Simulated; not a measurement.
Below: the electronic bands of Ge wire along [100], 14 atoms a period, H-terminated.

Computed with an electronic-structure code: DFT PBE, plane waves, PAW; relaxation at a fixed period. Run with stretch 0.98, cutoff 420 eV, 1×1×11 k-mesh, Fermi-Dirac occupations, smearing width 0.05 eV, PAW set soft 2. Values taken over the cell's volume include its vacuum. The program's warnings: stress SCF threshold loose.

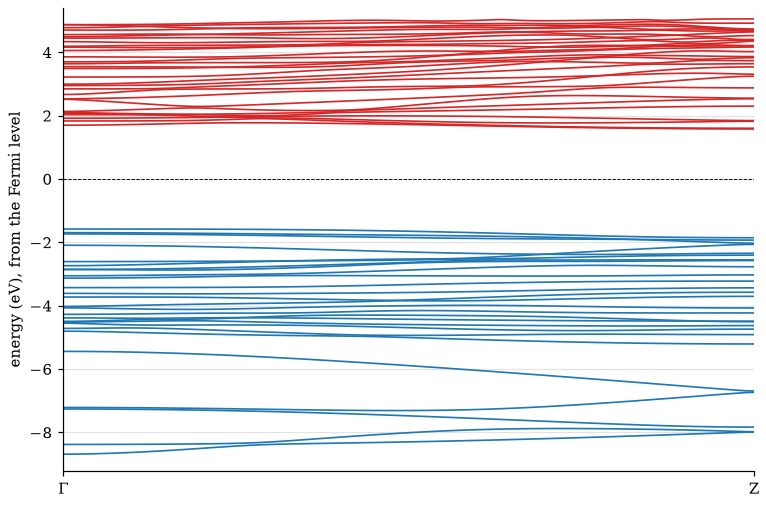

Electronic bands along the path; lines of filled and empty bands in two colours.

**Question.** Read off the main features.

The path shows an indirect gap of 3.16 eV (valence top at Γ, conduction bottom at Z). The least direct gap is 3.28 eV. The 212 valence electrons fill 106 bands exactly, which allows a gap.

Cost of the run (relaxation of atoms and bands, PBE, Ge7H8, 30 atoms, k-mesh 1×1×11, cutoff 420 eV): 12 min of wall time on 4 threads of Arm Neoverse V1, shared host.

[Hosts, paths, dates, database ids (printed as entryN), source tags and the programs' standing remarks are cut or masked in the printed files.]
